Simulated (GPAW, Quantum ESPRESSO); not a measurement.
# KF (Carobbiite, Fm-3m): the F K absorption edge, part 2 of 5

Aim: the F K edge of KF (Carobbiite, Fm-3m) by two routes, a Lanczos recursion (XSpectra) and a sum over empty bands (GPAW), to see which features are robust.

Quantum ESPRESSO 7.5 and GPAW 26.7.0; core-hole supercells, plane-wave PAW PBE.

So far. Step 2 (Ground state of the crystal (Quantum ESPRESSO)): The mesh shows a gap of 6.18 eV, so the hole is first treated in a charged cell, without the excited electron. Step 3 (Spectrum without a core hole, F atom 2 (Quantum …): Main maxima below 24 eV (height): 3.1 eV (1.88), 5.7 eV (1.71), 7.2 eV (1.73), 8.5 eV (1.09), 11.2 eV (0.97) and 18.7 eV (2.15). A K edge sees empty p states on the absorber.

**6. The atom with a core hole (Quantum ESPRESSO)**

Level of this step: all-electron atom with a core hole and its PAW potential, PBE, scalar-relativistic (Quantum ESPRESSO).

The frozen core must hold the hole, so the absorber gets a data set of its own.

File F.pbe-n-kjpaw-1sch.ld1.in:

```
&input
   title='F', zed=9., rel=1, iswitch=3, dft='PBE',
   config='1s1 2s2 2p6'
/
&inputp
   file_pseudopw='F.pbe-n-kjpaw-1sch.UPF', author='',
   lpaw=.true.,
   pseudotype=3,
   lloc=-1,
   rcloc=0.9,
   which_augfun='PSQ',
   rmatch_augfun_nc=.true.,
   nlcc=.true.,
   new_core_ps=.true.,
   rcore=0.7,
   tm=.true.,
   zval=8,
   lgipaw_reconstruction=.true., use_paw_as_gipaw=.true.
/
4
2S  1  0  2.00  0.00  1.00  1.30  0.0
2S  1  0  0.00  0.40  1.00  1.30  0.0
2P  2  1  6.00  0.00  0.90  1.40  0.0
2P  2  1  0.00  0.15  0.90  1.40  0.0
```

Launch:

```sh
> ld1.x < F.pbe-n-kjpaw-1sch.ld1.in > F.pbe-n-kjpaw-1sch.ld1.out
```

Log:

```text
     [... banner and references ...]
PAW data will be used for GIPAW calculation
     --------------------------- All-electron run ----------------------------

     F
     scalar relativistic calculation

     atomic number is  9.00
     dft =PBE   lsd =0 sic =0 latt =0  beta=0.20 tr2=1.0E-14
     Exchange-correlation= PBE
                           (   1   4   3   4   0   0   0)
     mesh =1105 r(mesh) =  99.76081 a.u. xmin = -7.00 dx = 0.01250
     1 Ry =  13.60569312 eV, c = 137.03599908

     n l     nl                  e(Ry)          e(Ha)          e(eV)
     1 0     1S 1( 1.00)       -53.7176       -26.8588      -730.8650
     2 0     2S 1( 2.00)        -2.3873        -1.1937       -32.4815
     2 1     2P 1( 6.00)        -1.0158        -0.5079       -13.8204

     final scf error:  9.3E-16 reached in  26 iterations

     Etot =    -149.136729 Ry,     -74.568364 Ha,   -2029.108564 eV

     Ekin =     148.815989 Ry,      74.407994 Ha,    2024.744676 eV
     Encl =    -370.415504 Ry,    -185.207752 Ha,   -5039.759674 eV
     Eh   =      89.485097 Ry,      44.742548 Ha,    1217.506763 eV
     Exc  =     -17.022310 Ry,      -8.511155 Ha,    -231.600329 eV

     normalization and overlap integrals

     s(1S/1S) =  1.000000  <r> =   0.1706  <r2> =    0.0392  r(max) =   0.1111
     s(1S/2S) = -0.000309
     s(2S/2S) =  1.000000  <r> =   0.9474  <r2> =    1.0970  r(max) =   0.7155
     s(2P/2P) =  1.000000  <r> =   0.9769  <r2> =    1.2797  r(max) =   0.6236

     ------------------------ End of All-electron run ------------------------

     --------------------- Generating PAW atomic setup --------------------

      Generating local potential from pseudized AE potential:
      Matching radius rcloc =   0.9000

[...]
(   1   4   3   4   0   0   0)
     mesh =1105 r(mesh) =  99.76081 a.u. xmin = -7.00 dx = 0.01250
     1 Ry =  13.60569312 eV, c = 137.03599908

     n l     nl                  e(Ry)          e(Ha)          e(eV)
[...]
final scf error:  9.3E-16 reached in  26 iterations

     Etot =    -149.136729 Ry,     -74.568364 Ha,   -2029.108564 eV

     Ekin =     148.815989 Ry,      74.407994 Ha,    2024.744676 eV
     Encl =    -370.415504 Ry,    -185.207752 Ha,   -5039.759674 eV
     Eh   =      89.485097 Ry,      44.742548 Ha,    1217.506763 eV
     Exc  =     -17.022310 Ry,      -8.511155 Ha,    -231.600329 eV

     normalization and overlap integrals

     s(1S/1S) =  1.000000  <r> =   0.1706  <r2> =    0.0392  r(max) =   0.1111
     s(1S/2S) = -0.000309
     s(2S/2S) =  1.000000  <r> =   0.9474  <r2> =    1.0970  r(max) =   0.7155
     s(2P/2P) =  1.000000  <r> =   0.9769  <r2> =    1.2797  r(max) =   0.6236

     ------------------------ End of All-electron run ------------------------

     ---------------------- Testing the pseudopotential ----------------------

     F
     scalar relativistic calculation

     atomic number is  9.00   valence charge is  8.00
     dft = SLA  PW   PBX  PBC   lsd =0 sic =0 latt =0  beta=0.20 tr2=1.0E-14
     mesh =1105 r(mesh) =  99.76081 xmin = -7.00 dx = 0.01250

     n l     nl             e AE (Ry)        e PS (Ry)    De AE-PS (Ry)
     1 0     2S   1( 2.00)       -2.38734       -2.38734        0.00000
     2 1     2P   1( 6.00)       -1.01578       -1.01578        0.00000

     eps = 4.1E-17  iter =  4

     Etot =    -149.136729 Ry,     -74.568364 Ha,   -2029.108564 eV
     Etotps =   -73.600392 Ry,     -36.800196 Ha,   -1001.384345 eV

     Ekin =      70.206890 Ry,      35.103445 Ha,     955.213402 eV
     Encl =    -188.305643 Ry,     -94.152822 Ha,   -2562.028797 eV
     Ehrt =      61.520669 Ry,      30.760335 Ha,     837.031343 eV
     Ecxc =     -17.022308 Ry,      -8.511154 Ha,    -231.600293 eV
     (Ecc =      -0.030274 Ry,      -0.015137 Ha,      -0.411898 eV)

     ---------------------- End of pseudopotential test ----------------------
```

It took 0.62 s on 1 MPI rank of Arm Neoverse V2, shared host; peak memory 0.12 GiB.

Removing the core electron and adding it to the valence shell costs the free atom 685.1 eV.

**7. Supercell with FCH, F atom 2 (Quantum ESPRESSO)**

The holes are 6.5 Å apart. The excited electron is left out and a uniform background balances the charge.

File scf.in:

```
&control
   calculation='scf', prefix='x', pseudo_dir='../pp', outdir='tmp', tprnfor=.true.
/
&system
   ibrav=0, nat=12, ntyp=3, nbnd=52
   ecutwfc=57, ecutrho=360
   occupations='fixed'
   tot_charge=1
/
&electrons
   conv_thr=1.2e-07, electron_maxstep=120
   mixing_beta=0.5
/
ATOMIC_SPECIES
K 1.0 K.pbe-spn-kjpaw.UPF
F0 1.0 F.pbe-n-kjpaw-1sch.UPF
F 1.0 F.pbe-n-kjpaw.UPF
CELL_PARAMETERS angstrom
  2.67185000 5.34370000 2.67185000
  2.67185000 -5.34370000 2.67185000
  2.67185000 -2.67185000 -5.34370000
ATOMIC_POSITIONS crystal
K    0.00000000 0.00000000 0.00000000
K    0.66666667 0.00000000 0.33333333
K    0.50000000 0.50000000 0.00000000
K    0.33333333 0.00000000 0.66666667
K    0.16666667 0.50000000 0.33333333
K    0.83333333 0.50000000 0.66666667
F0   0.75000000 0.25000000 0.00000000
F    0.41666667 0.25000000 0.33333333
F    0.25000000 0.75000000 0.00000000
F    0.08333333 0.25000000 0.66666667
F    0.91666667 0.75000000 0.33333333
F    0.58333333 0.75000000 0.66666667
K_POINTS automatic
4 3 4 0 0 0
```

Launch:

```sh
> OMP_NUM_THREADS=1 mpirun --oversubscribe --bind-to none -np 4 pw.x -nk 4 -in scf.in > scf.out
```

Log:

```text
     [... banner and references ...]
[banner, memory and clock lines left out]
using ibrav=0 with symmetry is DISCOURAGED, use correct ibrav instead

     G-vector sticks info

     bravais-lattice index     =            0
     lattice parameter (alat)  =      12.3676  a.u.
     unit-cell volume          =    1544.5930 (a.u.)^3
     number of atoms/cell      =           12
     number of atomic types    =            3
     number of electrons       =        96.00
     number of Kohn-Sham states=           52
     kinetic-energy cutoff     =      57.0000  Ry
     charge density cutoff     =     360.0000  Ry
     scf convergence threshold =      1.2E-07
     mixing beta               =       0.5000
     number of iterations used =            8  plain     mixing
     Exchange-correlation= SLA  PW   PBX  PBC
                           (   1   4   3   4   0   0   0)

     celldm(1)=  12.367632  celldm(2)=   0.000000  celldm(3)=   0.000000
     celldm(4)=   0.000000  celldm(5)=   0.000000  celldm(6)=   0.000000

     crystal axes: (cart. coord. in units of alat)
               a(1) = (   0.408248   0.816497   0.408248 )
               a(2) = (   0.408248  -0.816497   0.408248 )
               a(3) = (   0.408248  -0.408248  -0.816497 )

     reciprocal axes: (cart. coord. in units 2 pi/alat)
               b(1) = (  1.020621  0.612372  0.204124 )
               b(2) = (  0.612372 -0.612372  0.612372 )
               b(3) = (  0.816497  0.000000 -0.816497 )

     ../pp/K.pbe-spn-kjpaw.UPF
     Pseudo is Projector augmented-wave + core cor, Zval =  9.0
     Shape of augmentation charge: PSQ
     Using radial grid of 1165 points,  6 beta functions with:
                l(1) =   0
[...]
estimated scf accuracy    <       0.00000028 Ry

     iteration #  9     ecut=    57.00 Ry     beta= 0.50
     Davidson diagonalization with overlap
     ethr =  2.89E-10,  avg # of iterations =  2.0

     End of self-consistent calculation

          k = 0.0000 0.0000 0.0000 ( 11249 PWs)   bands (ev):

   -26.9115 -24.4215 -24.3641 -24.3437 -24.3396 -24.3311 -24.3290 -16.7301
   -16.7251 -16.6129 -16.6126 -16.5959  -8.7997  -8.7606  -8.7414  -8.1504
    -8.0209  -7.9928  -7.9805  -7.9475  -7.8937  -7.8502  -7.8402  -7.8111
    -7.7352  -7.7213  -7.6963  -7.6950  -7.6946  -7.6903  -7.4920  -7.4458
    -7.4238   1.3289   1.5258   1.5314   1.6165   1.6210   1.7580   1.7633
     1.7829   1.8198   1.8224   1.8302   1.8564   1.9889   2.0072   2.0077
     7.5792  10.2730  10.4840  10.7009

     [... bands of 16 further k-points ...]

     highest occupied, lowest unoccupied level (ev):     2.0077    7.5792

!    total energy              =   -1050.10860079 Ry
     total all-electron energy =     -8375.140806 Ry
     estimated scf accuracy    <       0.00000004 Ry

     The total energy is the sum of the following terms:
     one-electron contribution =    -267.85973087 Ry
     hartree contribution      =     183.19427969 Ry
     xc contribution           =    -127.64682579 Ry
     ewald contribution        =    -444.27467144 Ry
     one-center paw contrib.   =    -393.52165238 Ry

     convergence has been achieved in   9 iterations

     Forces acting on atoms (cartesian axes, Ry/au):

     atom    1 type  1   force =    -0.00058757    0.02895431   -0.00058757
     atom    2 type  1   force =    -0.00184893    0.00185930   -0.03009579
     atom    3 type  1   force =     0.00058757   -0.02895431    0.00058757
[...]
atom   11 type  3   force =    -0.00306277    0.00000000    0.00306277
     atom   12 type  3   force =     0.00306277    0.00000000   -0.00306277

     Total force =     0.073254     Total SCF correction =     0.000413

     XML data file, charge density, pseudopotentials, collected wavefunctions
```

It took 59 s on 4 MPI ranks; peak memory 0.39 GiB; 3.9 min of CPU time.

Energy with the hole: -113949.596 eV, cores included.

**8. Spectrum with FCH, F atom 2 (Quantum ESPRESSO)**

The Lanczos recursion gives the spectrum without computing empty bands; each polarisation needs a run of its own on the full k mesh. xe0 is set between filled and empty states, and states below it are cut. The file of filecore holds the core orbital, taken from the hole-free data set.

File xspectra.in:

```
&input_xspectra
   calculation='xanes_dipole', edge='K'
   prefix='x', outdir='tmp', xiabs=2, xe0=4.7934
   xonly_plot=.false., x_save_file='xanes.sav'
   xniter=3000, xcheck_conv=20, xerror=0.005
   xcoordcrys=.false., xepsilon(1)=1, xepsilon(2)=0, xepsilon(3)=0
/
&plot
   xnepoint=413, xemin=-10, xemax=45, terminator=.true., cut_occ_states=.true.
   xgamma=0.4
/
&pseudos
   filecore='../F.wfc'
/
&cut_occ
   cut_desmooth=0.1, cut_stepl=0.05, cut_stepu=0.05, cut_ierror=1e-5
/
4 4 4 0 0 0
```

xspectra_1.in, as its differences from xspectra.in of step 8:

```diff
@@ -5,3 +5,3 @@
    xniter=3000, xcheck_conv=20, xerror=0.005
-   xcoordcrys=.false., xepsilon(1)=1, xepsilon(2)=0, xepsilon(3)=0
+   xcoordcrys=.false., xepsilon(1)=0, xepsilon(2)=1, xepsilon(3)=0
 /
```

Launch:

```sh
> OMP_NUM_THREADS=1 mpirun --oversubscribe --bind-to none -np 4 xspectra.x -nk 4 -in xspectra.in > xspectra.out
```

Log:

```text
     [... banner and references ...]
Reading input_file

     calculation: xanes_dipole

     xepsilon  [cartesian coordinates]:   1.000000   0.000000   0.000000

     xonly_plot: FALSE
        => complete calculation: Lanczos + spectrum plot

     filecore (core-wavefunction file): ../F.wfc

     main plot parameters:
        cut_occ_states: TRUE
        gamma_mode:  constant
        -> using xgamma [eV]:  0.40
        xemin [eV]: -10.00
        xemax [eV]:  45.00
        xnepoint:  413
        xe0 [eV]:   4.793400 (energy zero read in input file)

     WARNING: variable ef_r is obsolete

                      Reading SCF save directory: x.save

     tmp/x.save/

     Exchange-correlation= PBE
                           (   1   4   3   4   0   0   0)

     G-vector sticks info

                           Getting the Fermi energy

     From SCF save directory:
        ehomo [eV]:    2.0077 (highest occupied level)
        elumo [eV]:    7.5792 (lowest occupied level)
        ef    [eV]:    2.0077

     -> ef (in eV) will be written in x_save_file

                           Energy zero of the spectrum

     -> ef will NOT be used as energy zero of the spectrum
       (because xe0 read in input file)

     G-vector sticks info

     bravais-lattice index     =            0
     lattice parameter (alat)  =      12.3676  a.u.
     unit-cell volume          =    1544.5930 (a.u.)^3
     number of atoms/cell      =           12
     number of atomic types    =            3
     number of electrons       =        96.00
     number of Kohn-Sham states=           52
     kinetic-energy cutoff     =      57.0000  Ry
     charge density cutoff     =     360.0000  Ry
     Exchange-correlation= PBE
                           (   1   4   3   4   0   0   0)

     celldm(1)=  12.367632  celldm(2)=   0.000000  celldm(3)=   0.000000
     celldm(4)=   0.000000  celldm(5)=   0.000000  celldm(6)=   0.000000

     crystal axes: (cart. coord. in units of alat)
               a(1) = (   0.408248   0.816497   0.408248 )
               a(2) = (   0.408248  -0.816497   0.408248 )
               a(3) = (   0.408248  -0.408248  -0.816497 )

     reciprocal axes: (cart. coord. in units 2 pi/alat)
               b(1) = (  1.020621  0.612372  0.204124 )
               b(2) = (  0.612372 -0.612372  0.612372 )
               b(3) = (  0.816497  0.000000 -0.816497 )

     ../pp/K.pbe-spn-kjpaw.UPF
     Pseudo is Projector augmented-wave + core cor, Zval =  9.0
     Shape of augmentation charge: PSQ
     Using radial grid of 1165 points,  6 beta functions with:
                l(1) =   0
                l(2) =   0
                l(3) =   1
                l(4) =   1
                l(5) =   2
[...]
Q(r) pseudized with 0 coefficients

     ../pp/F.pbe-n-kjpaw-1sch.UPF
     Pseudo is Projector augmented-wave + core cor, Zval =  8.0
     Shape of augmentation charge: PSQ
     Using radial grid of 1105 points,  4 beta functions with:
[...]
Q(r) pseudized with 0 coefficients

     ../pp/F.pbe-n-kjpaw.UPF
     Pseudo is Projector augmented-wave + core cor, Zval =  7.0
     Shape of augmentation charge: PSQ
     Using radial grid of 1105 points,  4 beta functions with:
[...]
l(2) =   0
                l(3) =   1
                l(4) =   1
     Q(r) pseudized with 0 coefficients

     atomic species   valence    mass     pseudopotential
     K                 9.00     1.00000     K ( 1.00)
     F0                8.00     1.00000     F ( 1.00)
     F                 7.00     1.00000     F ( 1.00)

      4 Sym. Ops., with inversion, found

   Cartesian axes

     site n.     atom                  positions (alat units)
         1        K      tau(   1) = (   0.0000000   0.0000000   0.0000000  )
         2        K      tau(   2) = (   0.4082483   0.4082483   0.0000000  )
         3        K      tau(   3) = (   0.4082483   0.0000000   0.4082483  )
         4        K      tau(   4) = (   0.4082483  -0.0000000  -0.4082483  )
[...]
k(    3) = (   0.4082483   0.0000000  -0.4082483), wk =   0.0312500
        k(    4) = (   0.6123724   0.0000000  -0.6123724), wk =   0.0312500
        k(    5) = (   0.1530931  -0.1530931   0.1530931), wk =   0.0312500
[...]
k(   62) = (   1.4288690   0.0000000   0.4082483), wk =   0.0312500
        k(   63) = (   1.6329932   0.0000000   0.2041241), wk =   0.0312500
        k(   64) = (   1.8371173   0.0000000  -0.0000000), wk =   0.0312500

     Dense  grid:   178063 G-vectors     FFT dimensions: (  80,  80,  75)

     Smooth grid:    90019 G-vectors     FFT dimensions: (  60,  60,  60)

     The potential is recalculated from file :
     tmp/x.save/charge-density

     Starting wfcs are   72 atomic wfcs
     Checking if some PAW data can be deallocated...

               Reading core wavefunction file for the absorbing atom

     ../F.wfc successfully read

                              Attributing the PAW radii
                     for the absorbing atom [units: Bohr radius]

        PAW proj 1: r_paw(l= 0)= 1.95  (1.5*r_cut)
        PAW proj 2: r_paw(l= 0)= 1.95  (1.5*r_cut)
        PAW proj 3: r_paw(l= 1)= 2.10  (1.5*r_cut)
        PAW proj 4: r_paw(l= 1)= 2.10  (1.5*r_cut)

        NB: The calculation will not necessary use all these r_paw values.
            - For a edge in the electric-dipole approximation,
              only the r_paw(l=1) values are used.
            - For a K edge in the electric-quadrupole approximation,
              only the r_paw(l=2) values are used.

            - For a L2 or L3 edge in the electric-quadrupole approximation,

              all projectors (s, p and d) are used.

                          Starting XANES calculation
                     in the electric dipole approximation

     Method of calculation based on the Lanczos recursion algorithm
        - STEP 1: Construction of a kpoint-dependent Lanczos basis,
          in which the Hamiltonian is tridiagonal (each 'iter'
          corresponds to the calculation of one more Lanczos vector)
        - STEP 2: Calculation of the cross-section as a continued fraction
          averaged over the k-points.

     ... Begin STEP 1 ...

        Radial transition matrix element(s) used in the calculation of the
        initial vector of the Lanczos basis (|tilde{phi}_abs> normalized)
        | For PAW proj. (l=1) #1: radial matrix element =   0.145259052
        | For PAW proj. (l=1) #2: radial matrix element =   0.191705787

NB: the    16 k-point are not all listed below because npool=  4
        |-------------------------------------------------------------
        ! k-point #     1:  ( 0.0000,  0.0000,  0.0000),  0.0312,   1
        |-------------------------------------------------------------
 okvan= T
        |   Norm of the initial Lanczos vector: 0.81885314E-01
        |   Estimated error at iter     20:   0.99569684
        |   Estimated error at iter     40:   0.54999541
        |   Estimated error at iter     60:   0.13237805
        |   Estimated error at iter     80:   0.08785206
        |   Estimated error at iter    100:   0.05963843
[...]
!   => CONVERGED at iter    380 with error=  0.00386314
        |-------------------------------------------------------------
        ! k-point #     2:  ( 0.2041,  0.0000, -0.2041),  0.0312,   1
        |-------------------------------------------------------------
 okvan= T
        |   Norm of the initial Lanczos vector: 0.81868393E-01
[...]
!   => CONVERGED at iter    400 with error=  0.00495524
        |-------------------------------------------------------------
     [... 13 further k-points ...]
        ! k-point #    16:  ( 1.0717, -0.4593, -0.1531),  0.0312,   1
        |-------------------------------------------------------------
 okvan= T
        |   Norm of the initial Lanczos vector: 0.81882105E-01
[...]
|   Estimated error at iter    500:   0.00834144
        |   Estimated error at iter    520:   0.01036801
        |   Estimated error at iter    540:   0.00685995
        !   => CONVERGED at iter    560 with error=  0.00315980

     Results of STEP 1 successfully written in x_save_file
     x_save_file name:
     ->  xanes.sav
     x_save_file version:  2

     ... End STEP 1 ...

     ... Begin STEP 2 ...

     The spectrum is calculated using the following parameters:
        xe0 [eV]:    4.7934
        the occupied states are elimintate from the spectrum
        xemin [eV]: -10.00
        xemax [eV]:  45.00
        xnepoint:  413
        constant broadening parameter [eV]:    0.400
        Core level energy [eV]:  -696.7
         (from electron binding energy of neutral atoms in X-ray data booklet)

     Cross-section successfully written in xanes.dat

     ... End STEP 2 ...

                                END JOB XSpectra
```

The job ended after 2.9 min (4 MPI ranks; peak memory 0.25 GiB).

The F K spectrum, F atom 2, full core hole (charged cell) (energy from the lowest empty level; intensity scaled to a mean of 1 over the first 20 eV; the points at xe0, where the cut of filled states can leave a spike, are interpolated):

```csv
E (eV),intensity
-2.0,0.04
-0.5,0.08
1.0,0.29
2.5,2.22
4.0,0.94
5.5,1.57
7.0,1.26
8.5,0.66
10.0,0.60
11.5,0.81
13.0,0.48
14.5,0.51
16.0,0.98
17.5,1.69
19.0,1.68
20.5,0.69
22.0,0.45
23.5,0.46
25.0,0.81
26.5,0.83
28.0,0.77
29.5,0.45
31.0,0.46
```

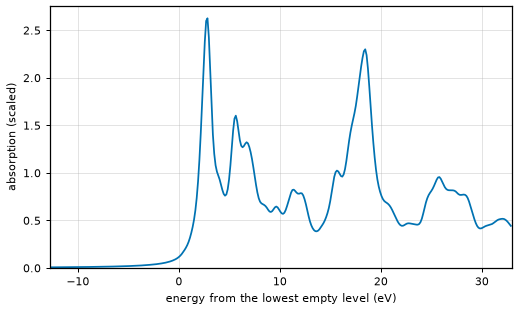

The F K edge, F atom 2, full core hole (charged cell): main maxima at 2.8, 5.6 and 18.5 eV.

Main maxima below 24 eV (height): 2.8 eV (2.63), 5.6 eV (1.60), 6.7 eV (1.32), 11.4 eV (0.82), 15.6 eV (1.02) and 18.5 eV (2.30). 

The hole costs E(hole) − E(ground) = 686.80 eV, and the lowest empty level of the hole cell lies at 7.58 eV, which puts the zero at 694.38 eV. One term is added: -9.97 eV, since the hole is spin-paired here and a spin-polarised one costs that much less in the free atom (computed apart). The photon energy is then 684.41 eV. The functional and the charged cell's background leave an error of a few eV in such absolute values.

(Continued in part 3 of 5.)

[Banner, clock and machine lines of the logs are left out without a mark of their own.]

[Logs are printed without paths, hosts, clocks, repeated set-up lines and the standing remarks that a program may print on its own settings, such as how far it seeks lower states.]

[Hosts, paths, dates, database ids (printed as entryN), source tags and the programs' standing remarks are cut or masked in the printed files.]

[Lists of maxima count a maximum above −3 eV only where it reaches 4 % of the highest in the window and stands out from its surroundings by 2 % of it (1.5 % where it reaches 55 %); shoulders and weaker maxima are passed over, and of the rest the first, up to two pre-edge ones and the few strongest are named.]
